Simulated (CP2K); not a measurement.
**SiH4O3 (SMILES O[SiH](O)O) at AM1**

Aim: the vertical electron affinity of SiH4O3 at AM1, from 2 runs. 

Program for the calculation: CP2K 2026.2.

3 further runs of the same task are left out: 1 that didn't finish, 2 set aside as unsound or not needed. Runs told in other sessions of the task aren't counted.

**1. The molecule**

SiH4O3 has 8 atoms, charge 0, and is taken as a singlet. As SMILES, `O[SiH](O)O`. The coordinates come from a PBE0-D4/def2-TZVP relaxation. This is one conformer, not always the lowest.

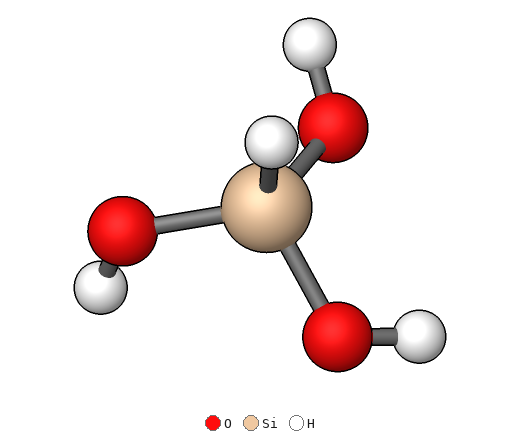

The structure, seen from a chosen angle (oxygen red, silicon light orange, hydrogen white).

**2. The energy at AM1**

Input file qs.inp:

```
&FORCE_EVAL
  METHOD Quickstep
  &DFT
    &QS
      METHOD AM1
      EPS_DEFAULT 1.0E-10
      &SE
        &COULOMB
          CUTOFF [angstrom] 50
          RC_RANGE [angstrom] 0
        &END COULOMB
        &EXCHANGE
          CUTOFF [angstrom] 50
          RC_RANGE [angstrom] 0
        &END EXCHANGE
      &END SE
    &END QS
    &POISSON
      PERIODIC NONE
      POISSON_SOLVER ANALYTIC
    &END POISSON
    &SCF
      SCF_GUESS ATOMIC
      EPS_SCF 1.0E-06
      MAX_SCF 100
      &DIAGONALIZATION
        ALGORITHM STANDARD
      &END DIAGONALIZATION
      &MIXING
        METHOD DIRECT_P_MIXING
        ALPHA 0.4
      &END MIXING
    &END SCF
    &PRINT
      &MOMENTS
        PERIODIC F
        REFERENCE COM
        MAX_MOMENT 1
      &END MOMENTS
      &MO ON
        ENERGIES T
        OCCUPATION_NUMBERS T
        NDIGITS 6
        &EACH
          QS_SCF 0
        &END EACH
        ADD_LAST NUMERIC
      &END MO
      &HIRSHFELD OFF
      &END HIRSHFELD
    &END PRINT
  &END DFT
  &SUBSYS
    &CELL
      ABC 15.1 15.4 14.8
      PERIODIC NONE
    &END CELL
    &COORD
      UNIT bohr
      O      0.1094151     3.0590887    -0.4251884
      Si    -0.3242770     0.1560914     0.5087143
      O      2.2096568    -1.6272432     0.3713312
      O     -2.3636694    -1.2088578    -1.3630595
      H      0.3341036     3.3444373    -2.2005861
      H     -1.2147160     0.3957087     3.1407248
      H      3.5808420    -1.2377706     1.4868365
      H     -2.1575003    -2.9889798    -1.6245975
    &END COORD
    &TOPOLOGY
      &CENTER_COORDINATES
      &END CENTER_COORDINATES
    &END TOPOLOGY
  &END SUBSYS
&END FORCE_EVAL

&GLOBAL
  PROJECT qs
  RUN_TYPE ENERGY
  PRINT_LEVEL MEDIUM
&END GLOBAL
```

Started as:

```
$ OMP_NUM_THREADS=1 cp2k.psmp qs.inp > qs.out
```

Standard output:

```text
CP2K| version string:                                       CP2K version 2026.2
[...]
 GLOBAL| Method name                                                        CP2K
[...]
 GLOBAL| Run type                                                         ENERGY
[...]
                             - Atoms:                                          8
[...]
                             - Spherical basis functions:                     20
[...]
 Number of electrons:                                                         26
[...]
     1 P_Mix/Diag. 0.40E+00    0.0     0.80006169       -35.0109823396 -3.50E+01
[...]
    16 DIIS/Diag.  0.23E-06    0.0     0.00000086       -40.5379619279 -1.04E-11
  *** SCF run converged in    16 steps ***
  Core-core repulsion energy [eV]:                           1662.38779075661000
  Core Hamiltonian energy [eV]:                             -1873.91510477301949
  Two-electron integral energy [eV]:                        -1783.13345753322756
  Electronic energy [eV]:                                   -2765.48183353963350
  Total energy [eV]:                                        -1103.09404278302327
  Atomic reference energy [eV]:                              1094.37183784569538
  Heat of formation [kcal/mol]:                              -201.13884009307122
[...]
 SE_DIPOLE| Moment [Debye]         -1.31559041       0.88819938      -0.01074499
 SE_DIPOLE| Derivative [a.u.]       0.00000000       0.00000000       0.00000000
 ENERGY| Total FORCE_EVAL ( QS ) energy [hartree]            -40.537961927917330
[...]
```

It took 0.16 s on 1 thread of Arm Neoverse V2, shared host.

**3. The doublet anion**

Input file job.inp:

```
&GLOBAL
   PROJECT_NAME job
   RUN_TYPE ENERGY
   PRINT_LEVEL MEDIUM
&END GLOBAL

&FORCE_EVAL
   METHOD Quickstep
   &DFT
      CHARGE -1
      MULTIPLICITY 2
      UKS T
      &QS
         METHOD AM1
         EPS_DEFAULT 1.0E-10
         &SE
            &COULOMB
               CUTOFF [angstrom] 50
               RC_RANGE [angstrom] 0
            &END COULOMB
            &EXCHANGE
               CUTOFF [angstrom] 50
               RC_RANGE [angstrom] 0
            &END EXCHANGE
         &END SE
      &END QS
      &POISSON
         PERIODIC NONE
         POISSON_SOLVER ANALYTIC
      &END POISSON
      &SCF
         SCF_GUESS ATOMIC
         EPS_SCF 1.0E-06
         MAX_SCF 100
         &DIAGONALIZATION
            ALGORITHM STANDARD
         &END DIAGONALIZATION
         &MIXING
            METHOD DIRECT_P_MIXING
            ALPHA 0.4
         &END MIXING
      &END SCF
      &PRINT
         &MOMENTS
            PERIODIC F
            REFERENCE COM
            MAX_MOMENT 1
         &END MOMENTS
         &MO ON
            ENERGIES T
            OCCUPATION_NUMBERS T
            NDIGITS 6
            &EACH
               QS_SCF 0
            &END EACH
            ADD_LAST NUMERIC
         &END MO
         &HIRSHFELD OFF
         &END HIRSHFELD
      &END PRINT
   &END DFT
   &SUBSYS
      &CELL
         ABC 15.1 15.4 14.8
         PERIODIC NONE
      &END CELL
      &COORD
         UNIT bohr
         O      0.1094151     3.0590887    -0.4251884
         Si    -0.3242770     0.1560914     0.5087143
         O      2.2096568    -1.6272432     0.3713312
         O     -2.3636694    -1.2088578    -1.3630595
         H      0.3341036     3.3444373    -2.2005861
         H     -1.2147160     0.3957087     3.1407248
         H      3.5808420    -1.2377706     1.4868365
         H     -2.1575003    -2.9889798    -1.6245975
      &END COORD
      &TOPOLOGY
         &CENTER_COORDINATES
         &END CENTER_COORDINATES
      &END TOPOLOGY
   &END SUBSYS
&END FORCE_EVAL
```

Started as:

```
$ OMP_NUM_THREADS=1 cp2k.psmp -i job.inp -o job.out
```

Standard output:

```text
CP2K| version string:                                       CP2K version 2026.2
[...]
 GLOBAL| Method name                                                        CP2K
[...]
 GLOBAL| Run type                                                         ENERGY
[...]
                             - Atoms:                                          8
[...]
                             - Spherical basis functions:                     20
[...]
 Number of electrons:                                                         14
[...]
     1 P_Mix/Diag. 0.40E+00    0.0     0.41275659       -35.3416349508 -3.53E+01
[...]
    48 DIIS/Diag.  0.50E-06    0.0     0.00000094       -40.4862083399 -6.04E-12
  *** SCF run converged in    48 steps ***
  Core-core repulsion energy [eV]:                           1662.38779075661000
  Core Hamiltonian energy [eV]:                             -1889.99840254721494
  Two-electron integral energy [eV]:                        -1748.15028848512497
  Electronic energy [eV]:                                   -2764.07354678977754
  Total energy [eV]:                                        -1101.68575603316754
  Atomic reference energy [eV]:                              1094.37183784569538
  Heat of formation [kcal/mol]:                              -168.66297356393301
[...]
 SE_DIPOLE| Moment [Debye]         -1.43963475       2.79702482       0.62242922
 SE_DIPOLE| Derivative [a.u.]       0.00000000       0.00000000       0.00000000
 ENERGY| Total FORCE_EVAL ( QS ) energy [hartree]            -40.486208339886687
[...]
```

It took 0.22 s on 1 thread of Arm Neoverse V2, shared host.

**4. Summary of results**

At AM1:

| quantity | value |
| --- | --- |
| singlet SiH4O3: total energy | -40.53796 Eh |
| singlet SiH4O3: dipole moment | 1.59 D |
| singlet SiH4O3: HOMO energy | -11.09 eV |
| singlet SiH4O3: heat of formation | -201.1 kcal/mol |
| doublet anion: total energy | -40.48621 Eh |
| doublet anion: HOMO energy (highest over α and β) | 1.07 eV |
| doublet anion: heat of formation | -168.7 kcal/mol |
| vertical electron affinity (to the doublet anion) | -1.408 eV |

In words: The anion lies 1.41 eV (32 kcal/mol) above the neutral: the electron isn't bound at this level. The HOMO (doublet anion) lies at positive energy, 1.07 eV: the electron is unbound at this level or held by a compact basis; values depend on the basis.
